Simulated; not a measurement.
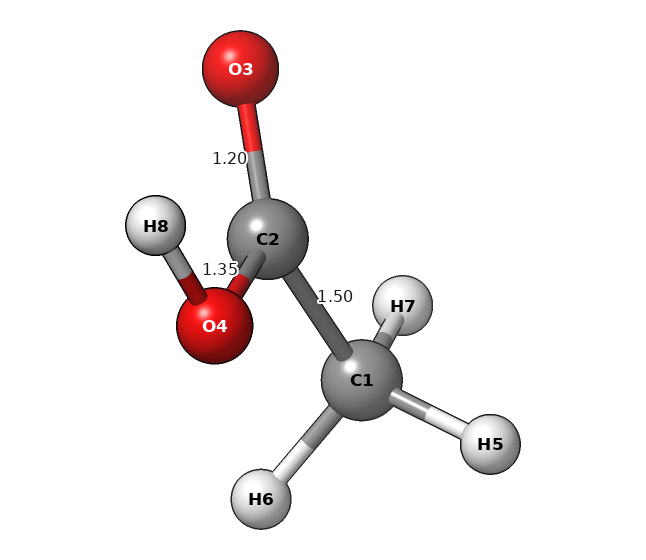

The numbers beside the sticks are distances in Å. Sticks don't show bond order. The geometry was computed by an optimisation with PBE0-D4/def2-TZVP. No frequency run is at hand to confirm it as a minimum.

Question: Which of the marked bonds are single, double, triple or aromatic?

Answer: C1–C2 single; C2–O3 double; C2–O4 single.

Question: Give the structure as SMILES.

Answer: CC(=O)O

The PBE0-D4/def2-TZVP relaxation behind this (8 atoms in its input) took 32 s on 4 threads (processor not recorded). The program was a development build.
